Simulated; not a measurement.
# Single-point calculation of Y5AlN6

The run: single-point calculation of Y5AlN6 (12 atoms in the cell). Method and program: DFT, PBE, plane waves, PAW, no spin polarisation.

The structure was made by a generator, so it may or may not be a known phase.

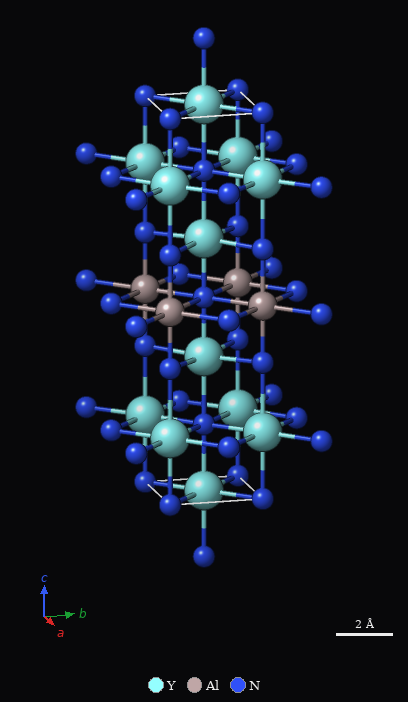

Fig. 1: The structure (ball-and-stick view of the cell of the calculation, seen slightly off an axis; bonded neighbours outside the cell are drawn too).

Input:
```yaml
crystal:
  lattice:
    - [3.4320438053, 0.0, 0.0]
    - [0.0, 3.4320438053, 0.0]
    - [0.0, 0.0, 14.2544486138]
  atoms:
    - { symbol: "Y", position: [0.0, 0.0, 0.8271498411] }
    - { symbol: "Y", position: [0.5, 0.5, 0.0] }
    - { symbol: "Y", position: [0.0, 0.0, 0.1728501589] }
    - { symbol: "Y", position: [0.5, 0.5, 0.3472380961] }
    - { symbol: "Y", position: [0.5, 0.5, 0.6527619039] }
    - { symbol: Al, position: [0.0, 0.0, 0.5] }
    - { symbol: "N", position: [0.0, 0.0, 0.0] }
    - { symbol: "N", position: [0.5, 0.5, 0.1714064211] }
    - { symbol: "N", position: [0.0, 0.0, 0.3530815821] }
    - { symbol: "N", position: [0.5, 0.5, 0.5] }
    - { symbol: "N", position: [0.0, 0.0, 0.6469184179] }
    - { symbol: "N", position: [0.5, 0.5, 0.8285935789] }
basis:
  ecutwfc: 420
  ecutrho_ratio: 9
kpoints:
  mp_grid: { grid: [10, 10, 4] }
hamiltonian:
  xc: pbe
scf:
  occupations: { method: gaussian, width: 0.01 }
output:
  forces: true
  eigenvalues: true
  stress: true
```

Run as:
```bash
dft run input.yaml --threads 1 --pin off --max-ram 2560MiB --backend cpu --events-out ev --progress --plain --runs-dir out
```

Output:
```
Engine: dft, x86_64-unknown-linux-gnu
Pseudopotentials: kind: paw
Pseudopotential: Y, paw, valence charge 11, recommended cutoff 420 eV (normal), Y.paw
Pseudopotential: Al, paw, valence charge 3, recommended cutoff 420 eV (normal), Al.paw
Pseudopotential: N, paw, valence charge 5, recommended cutoff 420 eV (normal), N.paw
Functional definition: PBE
  parameter kappa = 0.804
  parameter beta = 0.06672455060314922
  exchange = pbe_x(kappa = kappa, mu = beta*pi^2/3)
  correlation = pbe_c(beta = beta)
Crystal: 12 atoms, lattice volume = 167.902 Å³
Basis set: ecut = 420 eV, 3259 PW (Γ), exchange–correlation on 72×72×288 points (8 copies of the dense FFT grid, shifted against one another)
Bands: 56, of which v1, the nominal top of the filled ones, is band 44 counted from 1 (43 counted from 0)
Symmetry: 16 space group operations
Space group: P4/mmm (ITA 123), of the structure as read, at distance tolerance 5.5e-5 Å
k-points: 63 of 400
Non-local potential: Y, projectors of the file, l = 0: 3, l = 1: 2, l = 2: 2, l = 3: 1
Non-local potential: Al, projectors of the file, l = 0: 2, l = 1: 2, l = 2: 1
Non-local potential: N, projectors of the file, l = 0: 2, l = 1: 2, l = 2: 1
PAW form: soft (Blöchl's): semilocal exchange-correlation on the pseudo side does not see the compensation charge
PAW one-centre angular grid: Y, 590 points (default); XC on 64 Gauss nodes
PAW one-centre angular grid: Al, 110 points (default); XC on 64 Gauss nodes
PAW one-centre angular grid: N, 110 points (default); XC on 64 Gauss nodes
Initial density: superposition of atomic densities (neutral atoms: chi_scale 0, normalization atom), corrected by the library's trained network
Initial wavefunctions: pseudopotential atomic-orbital guess
Functional: x = pbe(κ = 0.804, μ = 0.2195149727645171), c = pbe(β = 0.06672455060314922)
SCF iter   1: F=—  HF=-22102.513248 eV  |F-HF|=—  |Δ(HF+E_count)|=         —  Δρ=2.30e-3  dr2=1.22e-2  ethr=1.77e-3  ⟨swp⟩=5.9  Hψ=13437  notcnv=0  defer=77
preconditioner: auto → Resta (q_TF=auto, 2.450 Å⁻¹)  ε∞=3.8  [insulator: Δε(μ)=0.258 eV  Ē_g=15.163 eV  σ=0.010 eV  W_gap=1.00  n_scr=38 (ndim 8)  ℏωp=25.3 eV  f_vac=0.000  D(μ)=0.00/eV (n_scr^D=0)  ε∞_Penn≈3.8]
SCF iter   2: F=—  HF=-22102.507606 eV  |F-HF|=—  |Δ(HF+E_count)|=   5.64e-3  Δρ=1.16e-3  dr2=2.39e-3  ethr=1.39e-5  ⟨swp⟩=2.2  Hψ=6228  notcnv=0  defer=354
SCF iter   3: F=—  HF=-22102.507284 eV  |F-HF|=—  |Δ(HF+E_count)|=   3.22e-4  Δρ=2.85e-4  dr2=1.61e-4  ethr=2.71e-6  ⟨swp⟩=2.1  Hψ=4666  notcnv=0  defer=175
automatic band count: iteration 3 solves 53 bands in place of 56: the levels show a gap, and the empty bands left out lie too high to hold charge; the band table lists the bands solved (type scf.n_extra_bands for more)
SCF iter   4: F=—  HF=-22102.507267 eV  |F-HF|=—  |Δ(HF+E_count)|=   1.69e-5  Δρ=7.76e-5  dr2=7.98e-6  ethr=1.83e-7  ⟨swp⟩=2.0  Hψ=4354  notcnv=0  defer=175
SCF iter   5: F=—  HF=-22102.507313 eV  |F-HF|=—  |Δ(HF+E_count)|=   4.64e-5  Δρ=2.03e-5  dr2=5.57e-7  ethr=9.07e-9  ⟨swp⟩=2.0  Hψ=4725  notcnv=0  defer=175
SCF iter   6: F=-22102.507313 eV  HF=-22102.507313 eV  |F-HF|=9.06e-9  |Δ(HF+E_count)|=   1.60e-7  Δρ=4.58e-6  dr2=3.21e-8  ethr=1.14e-10  ⟨swp⟩=9.7  Hψ=12644  notcnv=0
SCF 1 converged in 6 iterations: F = -22102.507313 eV  dr2 = 3.21e-8
  greatest PAW one-centre occupation: 0.994 electrons in one spin orbital (limit 2), on the Y atom at site 4 (counted from 0), in its partial waves of l = 0
```

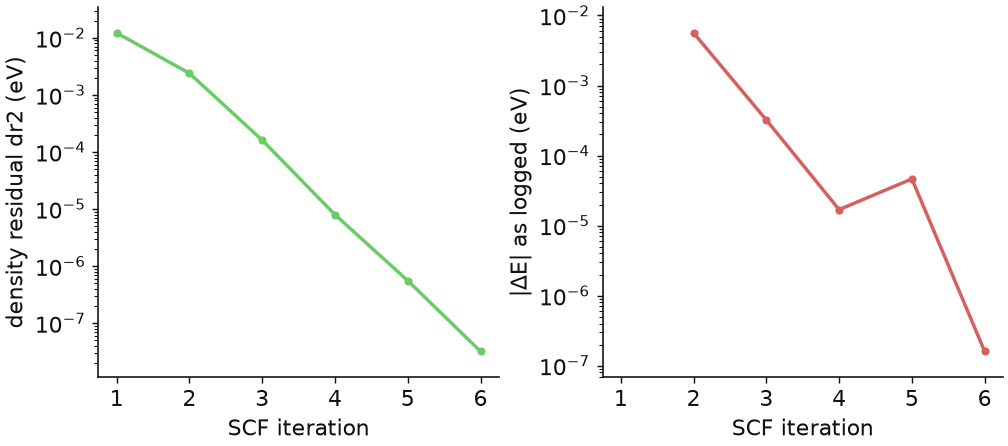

Fig. 2: Convergence of the self-consistent field: density residual dr2 and size of the energy change against the SCF iteration. The residual falls at every step.

```
SCF converged after 6 iterations
Free energy (F): -22102.507313 eV
Harris-Foulkes:  -22102.507313 eV  (|F-HF|=9.06e-9)
Internal energy: -22102.507313 eV  (E = F + TS)
E sigma→0 (E₀):  -22102.507313 eV
Fermi energy:    11.602246 eV
--- Per-component energies (eV) ---
  E_band       = -243.525442
  E_kinetic    = 2342.217898
  E_local      = -3573.676292  (includes V_loc(G=0)·N_el)
  E_nonlocal   = 527.844530
  E_hartree    = 1169.891603
  E_xc         = -1279.044369
  E_vxc        = -1498.831272  (∫ρ·V_xc dr)
  E_paw        = -15354.501176  (= ΣΔE_a)
  E_vpaw       = -380.861551  (= ΣTr[D̂ρ^β])
  E_aug_tail   = 0.000004  (compensation charges beyond the density's cutoff)
  E_ewald      = -5935.239510
  E_smearing   = -0.000000  (= −TS)
  E_closure    = -0.000000  (closes the sum)
  Σ components = -22102.507313   (vs F -22102.507313, Δ=0.00e0)
--- Forces (eV/Å), atoms counted from 1 ---
  atom   1  Y     -0.00000000     0.00000000     0.00049741
  atom   2  Y      0.00000000    -0.00000000    -0.00000000
  atom   3  Y      0.00000000     0.00000000    -0.00049741
  atom   4  Y      0.00000000     0.00000000     0.00679786
  atom   5  Y     -0.00000000     0.00000000    -0.00679786
  atom   6  Al    -0.00000000     0.00000000     0.00000000
  atom   7  N     -0.00000000     0.00000000     0.00000000
  atom   8  N      0.00000000     0.00000000    -0.00145040
  atom   9  N     -0.00000000     0.00000000     0.00442613
  atom  10  N      0.00000000    -0.00000000    -0.00000000
  atom  11  N      0.00000000     0.00000000    -0.00442613
  atom  12  N     -0.00000000     0.00000000     0.00145040
  max |Σ_I F_I| component: 1.52e-18 eV/Å
--- Stress (GPa, compression-positive) ---
        0.014004       0.000000      -0.000000
        0.000000       0.014004       0.000000
       -0.000000       0.000000      -0.030482
  P = ⅓ Tr σ = -0.0008 GPa (-0.008 kbar)
--- Band table (eV; the first three rows and the last of 63) ---
  k-point 0: bands = ["-29.4942", "-29.4818", "-29.2340", "-28.9653", "-28.9633", "-9.9179", "-9.8036", "-9.3999", "-9.3999", "-9.3712", "-9.3540", "-9.3540", "-9.3179", "-9.0900", "-9.0900", "-9.0808", "-8.8777", "-8.8777", "-8.8745", "-8.8745", "-1.9355", "-1.3993", "-1.2316", "-1.0344", "-0.9537", "-0.5336", "8.0066", "8.2955", "9.2401", "9.3259", "9.5509", "9.7808", "9.7808", "10.9615", "10.9615", "10.9800", "10.9800", "11.0894", "11.0894", "11.1376", "11.1376", "11.4782", "11.4782", "11.4985", "11.7060", "12.1635", "12.7369", "13.5566", "13.7277", "14.0608", "14.8438", "14.8438", "16.1535"]
  k-point 1: bands = ["-29.4942", "-29.4818", "-29.2340", "-28.9653", "-28.9633", "-9.9225", "-9.7922", "-9.4289", "-9.3998", "-9.3998", "-9.3541", "-9.3541", "-9.2458", "-9.1021", "-9.0899", "-9.0899", "-8.8786", "-8.8786", "-8.8737", "-8.8737", "-1.9151", "-1.4597", "-1.2073", "-1.0119", "-0.9637", "-0.5296", "7.9652", "8.3723", "8.9198", "9.4010", "9.7805", "9.7805", "9.9307", "10.9607", "10.9607", "10.9724", "10.9724", "11.0629", "11.0629", "11.2037", "11.2037", "11.2415", "11.4424", "11.4424", "11.7141", "12.1295", "12.8084", "13.4612", "13.8386", "14.1144", "14.9256", "14.9256", "15.9279"]
  k-point 2: bands = ["-29.4942", "-29.4818", "-29.2340", "-28.9654", "-28.9632", "-9.9265", "-9.7807", "-9.4615", "-9.3998", "-9.3998", "-9.3541", "-9.3541", "-9.1621", "-9.1607", "-9.0899", "-9.0899", "-8.8793", "-8.8793", "-8.8730", "-8.8730", "-1.8911", "-1.5132", "-1.1915", "-0.9868", "-0.9781", "-0.5256", "7.9385", "8.4238", "8.8071", "9.3494", "9.7802", "9.7802", "10.4259", "10.8081", "10.9600", "10.9600", "10.9649", "10.9649", "11.0529", "11.0529", "11.2734", "11.2734", "11.3863", "11.3863", "11.7229", "12.0983", "12.8914", "13.3607", "13.9433", "14.1580", "15.0378", "15.0378", "15.7029"]
  k-point 62: bands = ["-29.3931", "-29.3929", "-29.1592", "-28.8794", "-28.8776", "-9.9189", "-9.9189", "-9.8275", "-9.8275", "-9.5912", "-9.5533", "-9.5075", "-9.5075", "-9.3644", "-9.3259", "-9.3259", "-9.3083", "-9.3083", "-9.2476", "-9.1104", "-1.2699", "-1.2190", "-1.0402", "-0.8781", "-0.8363", "-0.0263", "7.3806", "7.3806", "8.1959", "9.2502", "9.2987", "9.8925", "9.8925", "9.9271", "9.9271", "10.1045", "10.1091", "10.1091", "10.5308", "10.5778", "10.5778", "10.6421", "10.6421", "10.9091", "12.4404", "12.4404", "13.1147", "13.1147", "14.9268", "15.8232", "15.8232", "16.5229", "16.5229"]
```

Key numbers:

| quantity | value |
| --- | --- |
| outcome | converged |
| space group (tolerance 0.01 Å) | P4/mmm (123) |
| electrons treated | 88 |
| free energy | −22102.5073 eV |
| Fermi energy | 11.602 eV |
| gap on the k-point mesh | 0.21 eV |
| pressure | 0.00 GPa |
| largest force (length of the vector) | 0.007 eV/Å |
| hardware | 1 thread of Intel Xeon (Sapphire Rapids), 32 GiB of memory available, shared host |
| wall time | 23 s |
| peak memory | 0.82 GiB |

Remarks:

Settings chosen away from the usual ones: basis.ecutrho_ratio set to 9.
